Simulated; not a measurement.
## Run report: K8Bi2Zn6F24, single-point calculation (part 1 of 2)

The run: single-point calculation of K8Bi2Zn6F24 (defect cell, 40 atoms in the cell). Method and program: DFT, HSE06, PAW, plane waves (unnamed code).

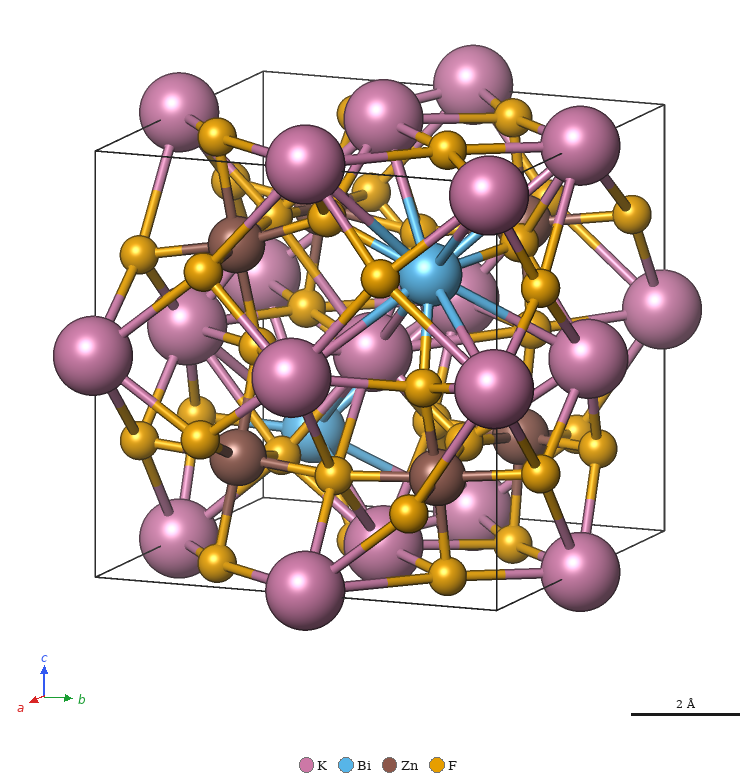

Figure 1. The structure (ball-and-stick view of the cell of the calculation, seen slightly off an axis).

Input:
```yaml
crystal:
  lattice:
    - [8.104526, 0.000000, 0.000000]
    - [0.000000, 8.104526, 0.000000]
    - [0.000000, 0.000000, 8.104526]
  atoms:
    - { symbol: K, position: [0.965869, 0.966885, 0.964710] }
    - { symbol: K, position: [0.010587, 0.998293, 0.521288] }
    - { symbol: K, position: [0.999222, 0.522718, 0.009006] }
    - { symbol: K, position: [0.022262, 0.497869, 0.511015] }
    - { symbol: K, position: [0.521096, 0.008296, 0.001765] }
    - { symbol: K, position: [0.508331, 0.023015, 0.500524] }
    - { symbol: K, position: [0.500659, 0.509157, 0.021385] }
    - { symbol: K, position: [0.464870, 0.467096, 0.465024] }
    - { symbol: Bi, position: [0.212157, 0.213966, 0.212866] }
    - { symbol: Bi, position: [0.713181, 0.713730, 0.712263] }
    - { symbol: Zn, position: [0.249388, 0.252384, 0.747776] }
    - { symbol: Zn, position: [0.252225, 0.747073, 0.248932] }
    - { symbol: Zn, position: [0.247542, 0.752373, 0.749337] }
    - { symbol: Zn, position: [0.746203, 0.249351, 0.253186] }
    - { symbol: Zn, position: [0.748787, 0.246442, 0.752886] }
    - { symbol: Zn, position: [0.752965, 0.749512, 0.246574] }
    - { symbol: F, position: [0.251180, 0.337023, 0.972919] }
    - { symbol: F, position: [0.257141, 0.215223, 0.509264] }
    - { symbol: F, position: [0.270180, 0.735015, 0.998699] }
    - { symbol: F, position: [0.235880, 0.768234, 0.498610] }
    - { symbol: F, position: [0.781415, 0.211953, 0.008454] }
    - { symbol: F, position: [0.711174, 0.284482, 0.508777] }
    - { symbol: F, position: [0.714729, 0.758091, 0.007891] }
    - { symbol: F, position: [0.837077, 0.748804, 0.472013] }
    - { symbol: F, position: [0.971812, 0.249656, 0.336496] }
    - { symbol: F, position: [0.998386, 0.268332, 0.736427] }
    - { symbol: F, position: [0.008178, 0.784731, 0.211322] }
    - { symbol: F, position: [0.008996, 0.714119, 0.757596] }
    - { symbol: F, position: [0.507812, 0.257941, 0.214089] }
    - { symbol: F, position: [0.498566, 0.233622, 0.771050] }
    - { symbol: F, position: [0.508145, 0.712793, 0.281169] }
    - { symbol: F, position: [0.473096, 0.836282, 0.751986] }
    - { symbol: F, position: [0.333683, 0.973330, 0.252861] }
    - { symbol: F, position: [0.212416, 0.007828, 0.782308] }
    - { symbol: F, position: [0.211723, 0.509097, 0.257892] }
    - { symbol: F, position: [0.283752, 0.508158, 0.712652] }
    - { symbol: F, position: [0.733930, 0.998590, 0.270755] }
    - { symbol: F, position: [0.758333, 0.008328, 0.711829] }
    - { symbol: F, position: [0.769423, 0.498586, 0.234212] }
    - { symbol: F, position: [0.751149, 0.472871, 0.834146] }
  symmetry: { detect: false }
kpoints:
  mp_grid: { grid: [1, 1, 1], shift: [0.25, 0.25, 0.25] }
hamiltonian:
  xc: hse06
scf:
  occupations: { method: fermi_dirac, width: 0.01 }
output:
  forces: true
  eigenvalues: true
  populations: true
  eigenstates: { kpoints: [[0.25, 0.25, 0.25]], e_range: [-6.0, 6.0], localisation: true }
```

Launch command:
```bash
dft run in.yaml --threads 8 --pin off --max-ram 13300MiB --runs-dir r --events-out ev --progress --plain
```

Log:
```
Pseudopotentials: kind: paw
Functional definition: HSE06
  parameter a = 0.25
  parameter omega = 0.11/bohr
  exchange = pbe_x - a*pbe_x_sr(omega) + a*exact_x_sr(omega)
  correlation = pbe_c
Crystal: 40 atoms, lattice volume = 532.332 Å³
Basis set: ecut = 420 eV, 10395 PW (Γ), exchange–correlation on 120×120×120 points (8 copies of the dense FFT grid, shifted against one another)
Bands: 211, of which v1, the nominal top of the filled ones, is band 171 counted from 1 (170 counted from 0)
Symmetry: 1 space group operations
k-points: 1
Non-local potential: K, projectors of the file, l = 0: 3, l = 1: 2, l = 2: 2
Non-local potential: Bi, projectors of the file, l = 0: 2, l = 1: 2, l = 2: 2, l = 3: 2
Non-local potential: Zn, projectors of the file, l = 0: 2, l = 1: 2, l = 2: 3, l = 3: 1
Non-local potential: F, projectors of the file, l = 0: 2, l = 1: 2, l = 2: 1
PAW form: soft (Blöchl's): semilocal exchange-correlation on the pseudo side does not see the compensation charge
PAW frozen core: K, regenerated for the run's functional, and the local potential with it (the file was generated under x = pbe(κ = 0.804, μ = 0.2195149727645171), c = pbe(β = 0.06672455060314922))
PAW frozen core: Bi, regenerated for the run's functional, and the local potential with it (the file was generated under x = pbe(κ = 0.804, μ = 0.2195149727645171), c = pbe(β = 0.06672455060314922))
PAW frozen core: Zn, regenerated for the run's functional, and the local potential with it (the file was generated under x = pbe(κ = 0.804, μ = 0.2195149727645171), c = pbe(β = 0.06672455060314922))
PAW frozen core: F, regenerated for the run's functional, and the local potential with it (the file was generated under x = pbe(κ = 0.804, μ = 0.2195149727645171), c = pbe(β = 0.06672455060314922))
PAW one-centre angular grid: K, 110 points (default); XC on 64 Gauss nodes
PAW one-centre angular grid: Bi, 590 points (default); XC on 64 Gauss nodes
PAW one-centre angular grid: Zn, 590 points (default); XC on 64 Gauss nodes
PAW one-centre angular grid: F, 110 points (default); XC on 64 Gauss nodes
Initial density: superposition of atomic densities (neutral atoms: chi_scale 0, normalization atom), corrected by the library's trained network
Initial wavefunctions: pseudopotential atomic-orbital guess
Functional: x = pbe(κ = 0.804, μ = 0.2195149727645171), c = pbe(β = 0.06672455060314922), warm-up for x = pbe(κ = 0.804, μ = 0.2195149727645171) + 0.25 (exact − pbe) at short range (hse, ω = 0.20786987370883472 Å⁻¹), c = pbe(β = 0.06672455060314922); HSE06 as pw.x's `hse` composes it (authors' and Libxc's form: `xc: wpbeh`)
SCF iter   1: F=—  HF=-76436.535809 eV  |F-HF|=—  |Δ(HF+E_count)|=         —  Δρ=5.90e-3  dr2=3.85e-1  ethr=1.77e-3  ⟨swp⟩=16.0  Hψ=1153  notcnv=0
preconditioner: auto → none  [insulator: Δε(μ)=0.285 eV  Ē_g=17.858 eV  σ=0.010 eV  W_gap=1.00  n_scr=146 (ndim 8)  ℏωp=29.8 eV  f_vac=0.050  D(μ)=0.00/eV (n_scr^D=0)]
SCF iter   2: F=—  HF=-76436.437406 eV  |F-HF|=—  |Δ(HF+E_count)|=   9.84e-2  Δρ=5.18e-3  dr2=3.40e-1  ethr=1.12e-4  ⟨swp⟩=8.0  Hψ=638  notcnv=0  defer=2
SCF iter   3: F=—  HF=-76436.777314 eV  |F-HF|=—  |Δ(HF+E_count)|=   3.40e-1  Δρ=1.28e-2  dr2=4.33e0  ethr=9.93e-5  ⟨swp⟩=8.0  Hψ=554  notcnv=0  recentre
iter 4 solved again at ethr=5.14e-6 eV; its pass at ethr=9.93e-5 eV (dr2=1.76e-2 eV) is discarded
SCF iter   4: F=—  HF=-76436.415248 eV  |F-HF|=—  |Δ(HF+E_count)|=   3.62e-1  Δρ=1.63e-3  dr2=1.68e-2  ethr=5.14e-6  ⟨swp⟩=6.0  Hψ=993  notcnv=0  defer=2
SCF iter   5: F=—  HF=-76436.418399 eV  |F-HF|=—  |Δ(HF+E_count)|=   3.15e-3  Δρ=2.04e-3  dr2=1.01e-1  ethr=4.92e-6  ⟨swp⟩=8.0  Hψ=542  notcnv=0  defer=2  recentre
SCF iter   6: F=—  HF=-76436.415794 eV  |F-HF|=—  |Δ(HF+E_count)|=   2.61e-3  Δρ=1.07e-3  dr2=2.63e-2  ethr=4.92e-6  ⟨swp⟩=7.0  Hψ=502  notcnv=0
SCF iter   7: F=—  HF=-76436.414905 eV  |F-HF|=—  |Δ(HF+E_count)|=   8.88e-4  Δρ=1.61e-4  dr2=3.14e-4  ethr=4.92e-6  ⟨swp⟩=2.0  Hψ=409  notcnv=0
SCF iter   8: F=—  HF=-76436.414937 eV  |F-HF|=—  |Δ(HF+E_count)|=   3.12e-5  Δρ=8.69e-5  dr2=1.70e-4  ethr=9.19e-8  ⟨swp⟩=5.0  Hψ=433  notcnv=0
SCF iter   9: F=-76436.414928 eV  HF=-76436.414933 eV  |F-HF|=5.16e-6  |Δ(HF+E_count)|=   3.83e-6  Δρ=2.61e-5  dr2=6.60e-6  ethr=4.97e-8  ⟨swp⟩=2.0  Hψ=382  notcnv=0
SCF 1 stopped early in 9 iterations: F = -76436.414928 eV  dr2 = 6.60e-6
  greatest PAW one-centre occupation: 0.994 electrons in one spin orbital (limit 2), on the Zn atom at site 12 (counted from 0), in its partial waves of l = 2
Initial density: handed on by an earlier stage of this run
Initial wavefunctions: those handed on with the density
Functional: x = pbe(κ = 0.804, μ = 0.2195149727645171) + 0.25 (exact − pbe) at short range (hse, ω = 0.20786987370883472 Å⁻¹), c = pbe(β = 0.06672455060314922); HSE06 as pw.x's `hse` composes it (authors' and Libxc's form: `xc: wpbeh`)
Exchange kernel: α = 0.2500, screened, ω = 0.2079 Å⁻¹, Wigner–Seitz truncation, v(0) = 786.8020 eV·Å³, q-mesh 1×1×1, nearest image of the exchange supercell L = 8.10 Å, pair-density grid 40×40×40, without the augmentation charges, whose exchange is taken in its separable form (sized by the pseudopotential files, 54×54×54 at the most)
Frozen-core exchange: fock
SCF iter   1: F=—  HF=-76447.632207 eV  |F-HF|=—  |Δ(HF+E_count)|=         —  Δρ=1.47e-2  dr2=7.91e-1  ethr=1.93e-8  ⟨swp⟩=14.0  Hψ=1396  notcnv=0
preconditioner: auto → none  [insulator: Δε(μ)=0.438 eV  Ē_g=19.925 eV  σ=0.010 eV  W_gap=1.00  n_scr=146 (ndim 8)  ℏωp=29.1 eV  f_vac=0.050  D(μ)=0.00/eV (n_scr^D=0)]
SCF iter   2: F=—  HF=-76447.386734 eV  |F-HF|=—  |Δ(HF+E_count)|=   2.45e-1  Δρ=5.72e-3  dr2=8.00e-2  ethr=1.93e-8  ⟨swp⟩=9.0  Hψ=1135  notcnv=0  defer=2
SCF iter   3: F=—  HF=-76447.498814 eV  |F-HF|=—  |Δ(HF+E_count)|=   1.12e-1  Δρ=3.82e-3  dr2=8.76e-2  ethr=1.93e-8  ⟨swp⟩=5.0  Hψ=992  notcnv=0
SCF iter   4: F=—  HF=-76447.489951 eV  |F-HF|=—  |Δ(HF+E_count)|=   8.86e-3  Δρ=1.54e-3  dr2=2.65e-2  ethr=1.93e-8  ⟨swp⟩=5.0  Hψ=862  notcnv=0
SCF iter   5: F=—  HF=-76447.489697 eV  |F-HF|=—  |Δ(HF+E_count)|=   2.54e-4  Δρ=9.81e-4  dr2=2.40e-2  ethr=1.93e-8  ⟨swp⟩=5.0  Hψ=781  notcnv=0
SCF iter   6: F=—  HF=-76447.488907 eV  |F-HF|=—  |Δ(HF+E_count)|=   7.90e-4  Δρ=6.38e-4  dr2=1.28e-2  ethr=1.93e-8  ⟨swp⟩=5.0  Hψ=586  notcnv=0
SCF iter   7: F=—  HF=-76447.488449 eV  |F-HF|=—  |Δ(HF+E_count)|=   4.58e-4  Δρ=2.47e-4  dr2=2.69e-3  ethr=1.93e-8  ⟨swp⟩=5.0  Hψ=504  notcnv=0
SCF iter   8: F=—  HF=-76447.494712 eV  |F-HF|=—  |Δ(HF+E_count)|=   6.26e-3  Δρ=9.11e-4  dr2=1.42e-2  ethr=1.93e-8  ⟨swp⟩=5.0  Hψ=807  notcnv=0
  Residual-converged pass: ⟨swp⟩=4.0  Hψ=573  notcnv=0  max |occ|·‖R‖ = 6.1e-6 eV (tolerance 6.7e-6 eV)  dr2=5.12e-5  dr2_onsite=2.98e-6  max |Δocc| = 5.0e-15
  greatest PAW one-centre occupation: 0.995 electrons in one spin orbital (limit 2), on the Zn atom at site 11 (counted from 0), in its partial waves of l = 2
hybrid outer 1: dexx = +1.476e-1 eV, tail = 4.94e-4 eV
SCF iter   1: F=—  HF=-76447.490872 eV  |F-HF|=—  |Δ(HF+E_count)|=         —  Δρ=9.16e-5  dr2=1.91e-4  ethr=7.22e-7  ⟨swp⟩=8.0  Hψ=493  notcnv=0
preconditioner: auto → none  [insulator: Δε(μ)=0.419 eV  Ē_g=19.777 eV  σ=0.010 eV  W_gap=1.00  n_scr=146 (ndim 8)  ℏωp=29.1 eV  f_vac=0.060  D(μ)=0.00/eV (n_scr^D=0)]
SCF iter   2: F=—  HF=-76447.491287 eV  |F-HF|=—  |Δ(HF+E_count)|=   4.15e-4  Δρ=5.95e-4  dr2=1.38e-2  ethr=4.88e-8  ⟨swp⟩=5.0  Hψ=510  notcnv=0  defer=2
SCF iter   3: F=—  HF=-76447.490747 eV  |F-HF|=—  |Δ(HF+E_count)|=   5.40e-4  Δρ=1.49e-4  dr2=8.04e-4  ethr=4.88e-8  ⟨swp⟩=4.0  Hψ=417  notcnv=0
SCF iter   4: F=—  HF=-76447.490882 eV  |F-HF|=—  |Δ(HF+E_count)|=   1.35e-4  Δρ=2.59e-5  dr2=2.04e-5  ethr=4.88e-8  ⟨swp⟩=2.0  Hψ=382  notcnv=0
SCF iter   5: F=—  HF=-76447.490884 eV  |F-HF|=—  |Δ(HF+E_count)|=   2.57e-6  Δρ=2.01e-5  dr2=1.14e-5  ethr=4.08e-9  ⟨swp⟩=5.0  Hψ=404  notcnv=0  defer=2
SCF iter   6: F=—  HF=-76447.490886 eV  |F-HF|=—  |Δ(HF+E_count)|=   1.65e-6  Δρ=4.44e-6  dr2=9.00e-8  ethr=2.44e-9  ⟨swp⟩=2.0  Hψ=387  notcnv=0
SCF iter   7: F=—  HF=-76447.490886 eV  |F-HF|=—  |Δ(HF+E_count)|=   9.56e-8  Δρ=3.23e-6  dr2=4.25e-8  ethr=1.77e-11  ⟨swp⟩=6.0  Hψ=776  notcnv=0
SCF iter   8: F=—  HF=-76447.490886 eV  |F-HF|=—  |Δ(HF+E_count)|=   3.07e-8  Δρ=3.55e-6  dr2=8.45e-8  ethr=1.12e-11  ⟨swp⟩=6.0  Hψ=590  notcnv=0  defer=2
SCF iter   9: F=-76447.490886 eV  HF=-76447.490886 eV  |F-HF|=2.82e-9  |Δ(HF+E_count)|=   1.78e-8  Δρ=8.84e-7  dr2=4.08e-9  ethr=1.12e-11  ⟨swp⟩=5.0  Hψ=596  notcnv=0  defer=2
SCF 3 converged in 9 iterations: F = -76447.490886 eV  dr2 = 4.08e-9
  Residual-converged pass: ⟨swp⟩=3.0  Hψ=385  notcnv=0  max |occ|·‖R‖ = 1.8e-6 eV (tolerance 2.0e-6 eV)  dr2=4.12e-9  dr2_onsite=2.87e-10  max |Δocc| = 2.2e-18
hybrid outer 2: dexx = +1.351e-5 eV, tail = 1.19e-7 eV, Δε = 4.36e-3 eV (about 8.62e-5 eV left of the loop's levels), ΔF = 1.51e-2 eV/Å (tail 1.39e-3)
SCF iter   1: F=—  HF=-76447.490886 eV  |F-HF|=—  |Δ(HF+E_count)|=         —  Δρ=3.81e-6  dr2=2.49e-7  ethr=1.74e-10  ⟨swp⟩=13.0  Hψ=581  notcnv=0
SCF iter   2: F=—  HF=-76447.490886 eV  |F-HF|=—  |Δ(HF+E_count)|=   3.01e-7  Δρ=1.64e-5  dr2=1.06e-5  ethr=5.38e-11  ⟨swp⟩=6.0  Hψ=496  notcnv=0  defer=2  recentre
SCF iter   3: F=-76447.490886 eV  HF=-76447.490886 eV  |F-HF|=2.91e-9  |Δ(HF+E_count)|=   3.09e-7  Δρ=1.29e-6  dr2=5.76e-9  ethr=5.38e-11  ⟨swp⟩=5.0  Hψ=435  notcnv=0  defer=2
SCF 4 converged in 3 iterations: F = -76447.490886 eV  dr2 = 5.76e-9
  Residual-converged pass: ⟨swp⟩=3.0  Hψ=483  notcnv=0  max |occ|·‖R‖ = 1.5e-6 eV (tolerance 2.2e-6 eV)  dr2=5.38e-9  dr2_onsite=7.71e-10  max |Δocc| = 3.0e-18
```

The HSE06 single point behind this (40 atoms in its input) took 84 s on 8 threads of Intel Xeon Platinum 8488C. The host was shared with other jobs. The unnamed code was a development build.
